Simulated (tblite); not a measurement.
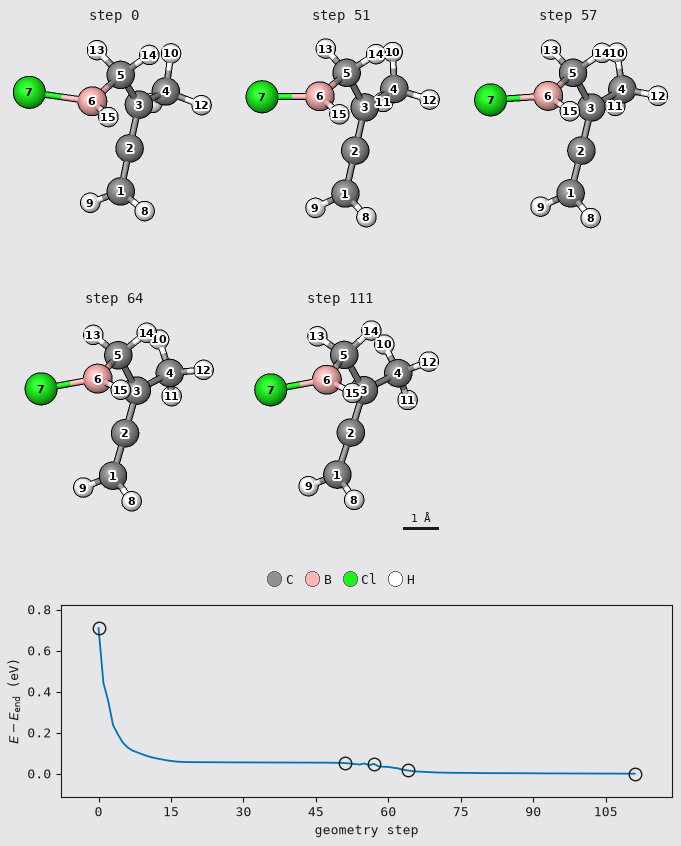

Frames of a relaxation of C₅H₈BCl, marked on the history of the run. Style: ball-and-stick. Shown from a free direction.

Theory: tblite, GFN2-xTB geometry optimisation, gas phase. 

**What happens along the run?**

H11 moves most after the best rigid fit: 1.03 Å. Largest moves by element: H 1.03 Å, Cl 0.68 Å, C 0.35 Å, B 0.28 Å. Some distances before and after: B6–Cl7 1.868 → 1.690 Å, C3–C5 1.469 → 1.522 Å, C3–C4 1.455 → 1.503 Å, C4–H10 1.127 → 1.090 Å. Bond angles that change, for instance: H8–C1–H9 128.0° → 116.2°, C4–C3–C5 127.6° → 116.3°, B6–C5–H13 106.6° → 113.5°. Among other motions, groups turn about C3–C4 by about 50°, C3–C5 by about 20°. The energy falls by 0.710 eV in 111 geometry steps. The run took 1.1 s on 1 thread of Arm Neoverse N1, with other jobs on the host. From step 0 to 51: H atoms move most (0.24 Å), energy −0.658 eV. From step 51 to 57: H11 moves most (0.19 Å), energy −0.004 eV. From step 57 to 64: H11 moves most (0.40 Å), energy −0.032 eV. From step 64 to 111: H11 moves most (0.33 Å), energy −0.016 eV.

```tsv
step	E − E(0), eV
0	0.0000
1	-0.2671
2	-0.3551
3	-0.4733
4	-0.5178
5	-0.5577
6	-0.5815
7	-0.5970
8	-0.6060
9	-0.6148
10	-0.6232
15	-0.6479
21	-0.6539
26	-0.6546
31	-0.6551
37	-0.6555
42	-0.6558
47	-0.6562
53	-0.6628
58	-0.6742
63	-0.6909
68	-0.7018
74	-0.7058
79	-0.7070
84	-0.7075
90	-0.7081
95	-0.7088
100	-0.7090
106	-0.7095
111	-0.7099
```
